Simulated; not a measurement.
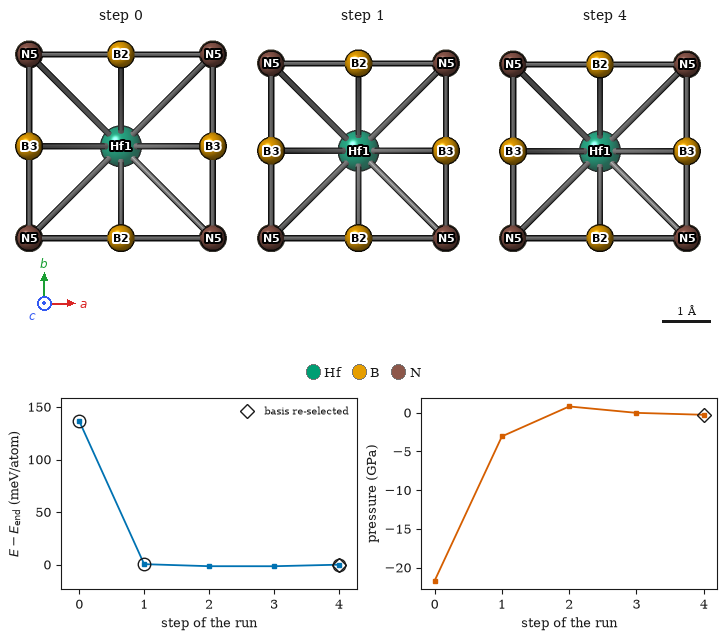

Frames of a relaxation of solid HfB₃N (a generated structure, set up in Pm-3m) (coarse preliminary run), marked on the history of the run. A ball-and-stick model of the cell of the calculation, seen along the c axis.

The calculation used DFT PBE, scalar-relativistic, plane waves, PAW. Settings: plane-wave cutoff 420 eV; k-point mesh 4 × 4 × 4; occupations gaussian; smearing width 0.1 eV; no spin polarisation; cell and atoms relaxed; force threshold 0.04 eV/Å; at most 70 steps.

Q: What happens along the run?

A: The atoms keep their places relative to the cell (all moves are under 0.005 Å). Cell: a = b = c 3.838 → 3.629 Å (−5.4 %). Volume −15.4 %. Some distances before and after: Hf–N 3.324 → 3.143 Å, B–Hf 2.714 → 2.566 Å, B–N 1.919 → 1.815 Å. The space group stays Pm-3m (No. 221). After 3 accepted moves (4 points after the start) the energy has fallen by 137 meV per atom. All forces vanish by symmetry, so only the cell relaxes. The pressure goes from −21.69 to −0.26 GPa. At 1 point the geometry stayed and the basis and grid were re-selected for the new cell (energy shift of 1.5 meV per atom at most each time). Energy changes below include the shifts from bases selected anew. From step 0 to 1: volume −13.9 %, energy −136 meV per atom. From step 1 to 4: volume −1.8 %, energy −0.5 meV per atom.

Limits of the set-up: the k-point mesh may be coarse for a cell with partly filled bands.

Run time: the PBE cell relaxation behind this (5 atoms in its input) took 11 s (wall time) on one thread of Arm Neoverse N1, with a peak memory of 0.31 GiB. The command was `dft run input.yaml --threads 1 --pin off --max-ram 2560MiB --backend cpu --events-out ev --progress --plain --runs-dir out`. The host was shared, and the program was a development build.
